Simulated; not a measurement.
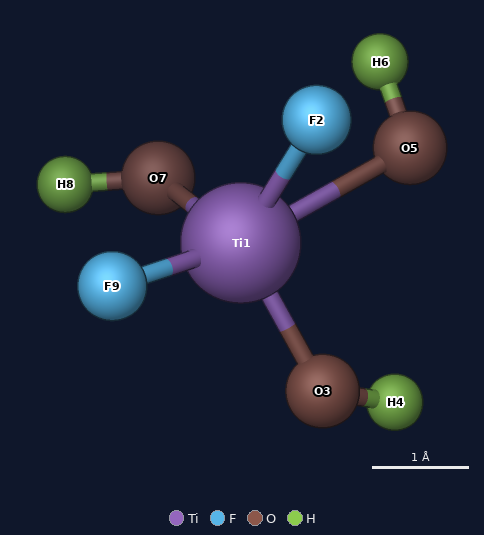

Fig. 1: The structure as given in the input (ball-and-stick view, seen at a tilt; atoms are numbered from 1 in the order of the input). Sticks mark near contacts.

TiH3O3F2: nudged elastic band (part 1 of 2)

The run: nudged elastic band of TiH3O3F2, multiplicity 2. Method and program: UKS PBE/def2-SVP.

The run did not end well. It belongs to a series of runs on one base structure; here: band between the two ends.

Input file
```yaml
crystal:
  periodic: [false, false, false]
  atoms:
    - { symbol: Ti, position_ang: [0.049934, -0.258472, 0.770313] }
    - { symbol: F, position_ang: [-0.722727, 1.350519, 1.266745] }
    - { symbol: O, position_ang: [1.718827, -0.269286, 0.114953] }
    - { symbol: H, position_ang: [1.969914, 0.001155, -0.787108] }
    - { symbol: O, position_ang: [-0.449859, 1.10608, -0.879588] }
    - { symbol: H, position_ang: [-1.430577, 1.047017, -0.972238] }
    - { symbol: O, position_ang: [-1.090854, -1.397271, -0.052453] }
    - { symbol: H, position_ang: [-1.348961, -2.237548, 0.371191] }
    - { symbol: F, position_ang: [0.212103, -0.990692, 2.365285] }
magnetization:
  spin_polarized: true
  initial_magnetization: 1
basis:
  gaussian: { orbitals: def2-SVP }
hamiltonian:
  xc: pbe
neb:
  order_check: false
  images: 5
  f_tol: 0.03
  max_iterations: 60
  final_atoms:
    - { symbol: Ti, position_ang: [-0.4062319, -0.05363299, 0.70903542] }
    - { symbol: F, position_ang: [1.14132226, 0.5508253, 1.52329908] }
    - { symbol: O, position_ang: [1.28504433, 0.3518702, -0.64066503] }
    - { symbol: H, position_ang: [1.89634731, -0.41126181, -0.50793724] }
    - { symbol: O, position_ang: [-1.35697722, 1.08268006, -0.29910724] }
    - { symbol: H, position_ang: [-1.16540532, 1.32558651, -1.22280588] }
    - { symbol: O, position_ang: [-0.28366405, -1.73521145, 0.04997895] }
    - { symbol: H, position_ang: [-0.80407553, -2.4626704, 0.44034972] }
    - { symbol: F, position_ang: [-1.39855988, -0.29668342, 2.14495221] }
  initial_path:
    images:
      - { positions_ang: [[0.049934, -0.258472, 0.770313], [-0.722727, 1.350519, 1.266745], [1.718827, -0.269286, 0.114953], [1.969914, 0.001155, -0.787108], [-0.449859, 1.10608, -0.879588], [-1.430577, 1.047017, -0.972238], [-1.090854, -1.397271, -0.052453], [-1.348961, -2.237548, 0.371191], [0.212103, -0.990692, 2.365285]] }
      - { positions_ang: [[0.03711362, -0.17440139, 0.51399523], [-0.53497324, 0.93140306, 1.53514258], [1.76812971, -0.16280168, -0.08686352], [2.05765659, -0.29593685, -0.70214682], [-0.60166997, 1.23166112, -0.84910587], [-1.56388424, 1.09668078, -1.00617911], [-0.98303328, -1.4793045, -0.24384665], [-1.32033859, -2.18933996, 0.29077587], [0.0487994, -0.60645858, 2.74532828]] }
      - { positions_ang: [[0.02429324, -0.09033078, 0.25767746], [-0.34721948, 0.51228712, 1.80354016], [1.81743242, -0.05631736, -0.28868003], [2.14539918, -0.59302871, -0.61718565], [-0.75348094, 1.35724225, -0.81862373], [-1.69719148, 1.14634456, -1.04012022], [-0.87521257, -1.561338, -0.43524029], [-1.29171617, -2.14113191, 0.21036075], [-0.1145042, -0.22222516, 3.12537156]] }
      - { positions_ang: [[0.01147286, -0.00626018, 0.0013597], [-0.15946572, 0.09317117, 2.07193774], [1.86673514, 0.05016696, -0.49049655], [2.23314177, -0.89012056, -0.53222447], [-0.9052919, 1.48282337, -0.7881416], [-1.83049873, 1.19600834, -1.07406134], [-0.76739185, -1.6433715, -0.62663394], [-1.26309376, -2.09292387, 0.12994562], [-0.2778078, 0.16200826, 3.50541484]] }
      - { positions_ang: [[-0.12776206, -0.02205111, 0.23725161], [0.27413028, 0.24572255, 1.88905819], [1.6728382, 0.1507347, -0.54055271], [2.12087695, -0.73050098, -0.52412873], [-1.05585368, 1.34944227, -0.62513015], [-1.60880092, 1.23920107, -1.12364285], [-0.60614925, -1.67398482, -0.40109631], [-1.11008768, -2.21617271, 0.23341366], [-0.65139183, 0.00911104, 3.0519273]] }
      - { positions_ang: [[-0.26699698, -0.03784205, 0.47314351], [0.70772627, 0.39827393, 1.70617863], [1.47894127, 0.25130245, -0.59060887], [2.00861213, -0.57088139, -0.51603299], [-1.20641545, 1.21606116, -0.46211869], [-1.38710312, 1.28239379, -1.17322436], [-0.44490665, -1.70459814, -0.17555868], [-0.9570816, -2.33942155, 0.33688169], [-1.02497585, -0.14378619, 2.59843976]] }
      - { positions_ang: [[-0.4062319, -0.05363299, 0.70903542], [1.14132226, 0.5508253, 1.52329908], [1.28504433, 0.3518702, -0.64066503], [1.89634731, -0.41126181, -0.50793724], [-1.35697722, 1.08268006, -0.29910724], [-1.16540532, 1.32558651, -1.22280588], [-0.28366405, -1.73521145, 0.04997895], [-0.80407553, -2.4626704, 0.44034972], [-1.39855988, -0.29668342, 2.14495221]] }
```

Command:
```bash
dft run input.yaml --threads 4 --pin off --max-ram 5120MiB --backend cpu --events-out ev --progress --plain --runs-dir out
```

Log
```
Engine: dft, aarch64-unknown-linux-gnu
Functional definition: PBE
  parameter kappa = 0.804
  parameter beta = 0.06672455060314922
  exchange = pbe_x(kappa = kappa, mu = beta*pi^2/3)
  correlation = pbe_c(beta = beta)
1279 factors; their error is unknown
mean field evaluation 1: about -34698.2806 eV, gradient 6.8e1 eV
mean field evaluation 2: about -34176.7242 eV, gradient 3.2e2 eV
mean field evaluation 4: about -34708.8792 eV, gradient 3.8e1 eV
mean field evaluation 8: about -34714.6572 eV, gradient 5.2e-1 eV
mean field evaluation 16: about -34714.6160 eV, gradient 2.5e-3 eV
mean field evaluation 32: about -34714.6083 eV, gradient 1.3e0 eV
mean field -34714.61597987 eV, -1275.7386068484 hartree, gradient 1.1e-5 eV, S^2 0.752949; 6 other end points of the search recorded, 0 dependent functions left out
the calculation of the forces begins
reference -34714.61608466 eV, -1275.7386106992 hartree; 34, 33 occupied and 82, 83 virtual orbitals, 1279 factors
1279 factors; their error is unknown
mean field evaluation 64: about -34714.6157 eV, gradient 3.7e-4 eV
mean field -34714.61571002 eV, -1275.7385969317 hartree, gradient 3.1e-5 eV, S^2 0.752941; 6 other end points of the search recorded, 0 dependent functions left out
[... from here on the field's lines of each further geometry are left out, up to the last ...]
NEB iter   1: max|band force component| = 3.577e1 eV/Å  barrier→ = 7.2663 eV  barrier← = 7.2660 eV  Δτ_max = 0.1970 Å  (781 SCF iters)
NEB iter   2: max|band force component| = 6.920e0 eV/Å  barrier→ = 2.8902 eV  barrier← = 2.8900 eV  Δτ_max = 0.2000 Å  (222 SCF iters)
NEB iter   3: max|band force component| = 5.735e0 eV/Å  barrier→ = 2.4937 eV  barrier← = 2.4935 eV  Δτ_max = 0.2000 Å  (219 SCF iters)
NEB iter   4: max|band force component| = 2.031e0 eV/Å  barrier→ = 1.8569 eV  barrier← = 1.8566 eV  Δτ_max = 0.2000 Å  (220 SCF iters)
NEB iter   5: max|band force component| = 1.030e0 eV/Å  barrier→ = 1.7670 eV  barrier← = 1.7667 eV  Δτ_max = 0.2000 Å  (229 SCF iters)
NEB iter   6: max|band force component| = 9.827e-1 eV/Å  barrier→ = 1.6909 eV  barrier← = 1.6907 eV  Δτ_max = 0.2000 Å  (244 SCF iters)
NEB iter   7: max|band force component| = 3.456e0 eV/Å  barrier→ = 1.6500 eV  barrier← = 1.6498 eV  Δτ_max = 0.1005 Å  (248 SCF iters)
NEB iter   8: max|band force component| = 8.780e-1 eV/Å  barrier→ = 1.6315 eV  barrier← = 1.6313 eV  Δτ_max = 0.2000 Å  (226 SCF iters)
NEB iter   9: max|band force component| = 1.998e0 eV/Å  barrier→ = 1.6023 eV  barrier← = 1.6020 eV  Δτ_max = 0.1007 Å  (245 SCF iters)
NEB iter  10: max|band force component| = 8.110e-1 eV/Å  barrier→ = 1.5857 eV  barrier← = 1.5855 eV  Δτ_max = 0.2000 Å  (221 SCF iters)
NEB iter  11: max|band force component| = 6.809e-1 eV/Å  barrier→ = 1.5443 eV  barrier← = 1.5440 eV  Δτ_max = 0.1006 Å  (236 SCF iters)
NEB iter  12: max|band force component| = 4.024e-1 eV/Å  barrier→ = 1.5193 eV  barrier← = 1.5190 eV  CI = image 3  Δτ_max = 0.1006 Å  (209 SCF iters)
NEB iter  13: max|band force component| = 6.245e-1 eV/Å  barrier→ = 1.4950 eV  barrier← = 1.4947 eV  CI = image 3  Δτ_max = 0.0502 Å  (214 SCF iters)
NEB iter  14: max|band force component| = 5.570e-1 eV/Å  barrier→ = 1.4831 eV  barrier← = 1.4828 eV  CI = image 3  Δτ_max = 0.0502 Å  (207 SCF iters)
NEB iter  15: max|band force component| = 5.783e-1 eV/Å  barrier→ = 1.4730 eV  barrier← = 1.4727 eV  CI = image 3  Δτ_max = 0.1008 Å  (211 SCF iters)
NEB iter  16: max|band force component| = 6.239e-1 eV/Å  barrier→ = 1.4580 eV  barrier← = 1.4577 eV  CI = image 3  Δτ_max = 0.0504 Å  (220 SCF iters)
NEB iter  17: max|band force component| = 5.015e-1 eV/Å  barrier→ = 1.4587 eV  barrier← = 1.4584 eV  CI = image 3  Δτ_max = 0.1020 Å  (209 SCF iters)
NEB iter  18: max|band force component| = 6.587e-1 eV/Å  barrier→ = 1.4620 eV  barrier← = 1.4618 eV  CI = image 3  Δτ_max = 0.0502 Å  (220 SCF iters)
NEB iter  19: max|band force component| = 4.999e-1 eV/Å  barrier→ = 1.4696 eV  barrier← = 1.4693 eV  CI = image 3  Δτ_max = 0.0500 Å  (221 SCF iters)
NEB iter  20: max|band force component| = 4.838e-1 eV/Å  barrier→ = 1.4630 eV  barrier← = 1.4627 eV  CI = image 3  Δτ_max = 0.1002 Å  (212 SCF iters)
NEB iter  21: max|band force component| = 1.048e0 eV/Å  barrier→ = 1.4415 eV  barrier← = 1.4413 eV  CI = image 3  Δτ_max = 0.0501 Å  (226 SCF iters)
NEB iter  22: max|band force component| = 5.222e-1 eV/Å  barrier→ = 1.4297 eV  barrier← = 1.4294 eV  CI = image 3  Δτ_max = 0.1003 Å  (200 SCF iters)
NEB iter  23: max|band force component| = 3.950e-1 eV/Å  barrier→ = 1.4091 eV  barrier← = 1.4088 eV  CI = image 3  Δτ_max = 0.1005 Å  (202 SCF iters)
NEB iter  24: max|band force component| = 4.203e-1 eV/Å  barrier→ = 1.3783 eV  barrier← = 1.3780 eV  CI = image 3  Δτ_max = 0.1002 Å  (197 SCF iters)
NEB iter  25: max|band force component| = 4.562e-1 eV/Å  barrier→ = 1.3347 eV  barrier← = 1.3345 eV  CI = image 3  Δτ_max = 0.1002 Å  (193 SCF iters)
NEB iter  26: max|band force component| = 4.778e-1 eV/Å  barrier→ = 1.2951 eV  barrier← = 1.2948 eV  CI = image 3  Δτ_max = 0.0997 Å  (191 SCF iters)
NEB iter  27: max|band force component| = 5.333e-1 eV/Å  barrier→ = 1.3061 eV  barrier← = 1.3058 eV  CI = image 3  Δτ_max = 0.2000 Å  (189 SCF iters)
NEB iter  28: max|band force component| = 4.734e-1 eV/Å  barrier→ = 1.2034 eV  barrier← = 1.2031 eV  CI = image 3  Δτ_max = 0.1987 Å  (209 SCF iters)
NEB iter  29: max|band force component| = 6.725e-1 eV/Å  barrier→ = 0.9539 eV  barrier← = 0.9537 eV  CI = image 3  Δτ_max = 0.1969 Å  (215 SCF iters)
NEB iter  30: max|band force component| = 2.287e0 eV/Å  barrier→ = 0.8633 eV  barrier← = 0.8630 eV  CI = image 3  Δτ_max = 0.0997 Å  (216 SCF iters)
NEB iter  31: max|band force component| = 1.046e0 eV/Å  barrier→ = 0.6434 eV  barrier← = 0.6431 eV  CI = image 3  Δτ_max = 0.1969 Å  (192 SCF iters)
NEB iter  32: max|band force component| = 1.291e0 eV/Å  barrier→ = 0.3077 eV  barrier← = 0.3074 eV  CI = image 3  Δτ_max = 0.1001 Å  (202 SCF iters)
NEB iter  33: max|band force component| = 6.417e-1 eV/Å  barrier→ = 0.1933 eV  barrier← = 0.1930 eV  CI = image 3  Δτ_max = 0.1635 Å  (191 SCF iters)
NEB iter  34: max|band force component| = 1.171e0 eV/Å  barrier→ = 0.1864 eV  barrier← = 0.1861 eV  CI = image 3  Δτ_max = 0.0833 Å  (188 SCF iters)
NEB iter  35: max|band force component| = 8.054e-1 eV/Å  barrier→ = 0.1710 eV  barrier← = 0.1707 eV  CI = image 3  Δτ_max = 0.1665 Å  (187 SCF iters)
NEB iter  36: max|band force component| = 5.230e-1 eV/Å  barrier→ = 0.1680 eV  barrier← = 0.1678 eV  CI = image 3  Δτ_max = 0.1657 Å  (205 SCF iters)
NEB iter  37: max|band force component| = 5.865e-1 eV/Å  barrier→ = 0.1719 eV  barrier← = 0.1716 eV  CI = image 3  Δτ_max = 0.0837 Å  (208 SCF iters)
NEB iter  38: max|band force component| = 2.364e-1 eV/Å  barrier→ = 0.1687 eV  barrier← = 0.1684 eV  CI = image 3  Δτ_max = 0.1667 Å  (195 SCF iters)
NEB iter  39: max|band force component| = 3.552e-1 eV/Å  barrier→ = 0.1343 eV  barrier← = 0.1340 eV  CI = image 3  Δτ_max = 0.0829 Å  (208 SCF iters)
NEB iter  40: max|band force component| = 2.161e-1 eV/Å  barrier→ = 0.1128 eV  barrier← = 0.1125 eV  CI = image 3  Δτ_max = 0.0832 Å  (191 SCF iters)
NEB iter  41: max|band force component| = 1.813e-1 eV/Å  barrier→ = 0.0907 eV  barrier← = 0.0904 eV  CI = image 3  Δτ_max = 0.0834 Å  (190 SCF iters)
NEB iter  42: max|band force component| = 1.695e-1 eV/Å  barrier→ = 0.0700 eV  barrier← = 0.0697 eV  CI = image 3  Δτ_max = 0.0827 Å  (193 SCF iters)
NEB iter  43: max|band force component| = 2.054e-1 eV/Å  barrier→ = 0.0514 eV  barrier← = 0.0512 eV  CI = image 3  Δτ_max = 0.0414 Å  (186 SCF iters)
NEB iter  44: max|band force component| = 1.352e-1 eV/Å  barrier→ = 0.0435 eV  barrier← = 0.0433 eV  CI = image 3  Δτ_max = 0.0832 Å  (186 SCF iters)
NEB iter  45: max|band force component| = 1.611e-1 eV/Å  barrier→ = 0.0361 eV  barrier← = 0.0358 eV  CI = image 3  Δτ_max = 0.0416 Å  (190 SCF iters)
NEB iter  46: max|band force component| = 1.714e-1 eV/Å  barrier→ = 0.0389 eV  barrier← = 0.0386 eV  CI = image 3  Δτ_max = 0.0416 Å  (188 SCF iters)
NEB iter  47: max|band force component| = 1.760e-1 eV/Å  barrier→ = 0.0443 eV  barrier← = 0.0440 eV  CI = image 3  Δτ_max = 0.0681 Å  (191 SCF iters)
NEB iter  48: max|band force component| = 3.286e-1 eV/Å  barrier→ = 0.0475 eV  barrier← = 0.0473 eV  CI = image 3  Δτ_max = 0.0446 Å  (194 SCF iters)
NEB iter  49: max|band force component| = 3.816e-1 eV/Å  barrier→ = 0.0544 eV  barrier← = 0.0541 eV  CI = image 3  Δτ_max = 0.0546 Å  (185 SCF iters)
NEB iter  50: max|band force component| = 4.668e-1 eV/Å  barrier→ = 0.0722 eV  barrier← = 0.0719 eV  CI = image 3  Δτ_max = 0.0527 Å  (189 SCF iters)
NEB iter  51: max|band force component| = 4.473e-1 eV/Å  barrier→ = 0.0900 eV  barrier← = 0.0898 eV  CI = image 3  Δτ_max = 0.0590 Å  (182 SCF iters)
NEB iter  52: max|band force component| = 4.501e-1 eV/Å  barrier→ = 0.1053 eV  barrier← = 0.1051 eV  CI = image 3  Δτ_max = 0.0596 Å  (182 SCF iters)
NEB iter  53: max|band force component| = 5.482e-1 eV/Å  barrier→ = 0.1201 eV  barrier← = 0.1199 eV  CI = image 3  Δτ_max = 0.0766 Å  (187 SCF iters)
NEB iter  54: max|band force component| = 5.042e-1 eV/Å  barrier→ = 0.1412 eV  barrier← = 0.1410 eV  CI = image 3  Δτ_max = 0.0829 Å  (191 SCF iters)
NEB iter  55: max|band force component| = 4.641e-1 eV/Å  barrier→ = 0.1203 eV  barrier← = 0.1200 eV  CI = image 3  Δτ_max = 0.0821 Å  (196 SCF iters)
NEB iter  56: max|band force component| = 6.448e-1 eV/Å  barrier→ = 0.1312 eV  barrier← = 0.1310 eV  CI = image 3  Δτ_max = 0.1662 Å  (191 SCF iters)
NEB iter  57: max|band force component| = 6.385e-1 eV/Å  barrier→ = 0.1167 eV  barrier← = 0.1164 eV  CI = image 3  Δτ_max = 0.1931 Å  (203 SCF iters)
NEB iter  58: max|band force component| = 6.213e-1 eV/Å  barrier→ = 0.1183 eV  barrier← = 0.1180 eV  CI = image 3  Δτ_max = 0.1997 Å  (199 SCF iters)
NEB iter  59: max|band force component| = 6.293e-1 eV/Å  barrier→ = 0.0867 eV  barrier← = 0.0864 eV  CI = image 3  Δτ_max = 0.1528 Å  (204 SCF iters)
the calculation of the forces begins
reference -34714.67098558 eV, -1275.7406282710 hartree; 34, 33 occupied and 82, 83 virtual orbitals, 1279 factors
these checks for a lower state are left out or cut short: starts, cluster_reference, orbital_swaps, neighbouring_geometries, increment
1279 factors; their error is unknown
mean field -34714.63911941 eV, -1275.7394572107 hartree, gradient 1.7e-5 eV, S^2 0.753814; 0 other end points of the search recorded, 0 dependent functions left out
the calculation of the forces begins
reference -34714.63922408 eV, -1275.7394610573 hartree; 34, 33 occupied and 82, 83 virtual orbitals, 1279 factors
NEB iter  60: max|band force component| = 5.471e-1 eV/Å  barrier→ = 0.0965 eV  barrier← = 0.0963 eV  CI = image 3  Δτ_max = 0.2000 Å  (198 SCF iters)
```

The PBE/def2-SVP path search behind this (9 atoms in its input) lasted 15 min of wall time on 4 threads of Arm Neoverse V1, with a peak memory of 0.26 GiB. The host was shared, and the program was a development build.
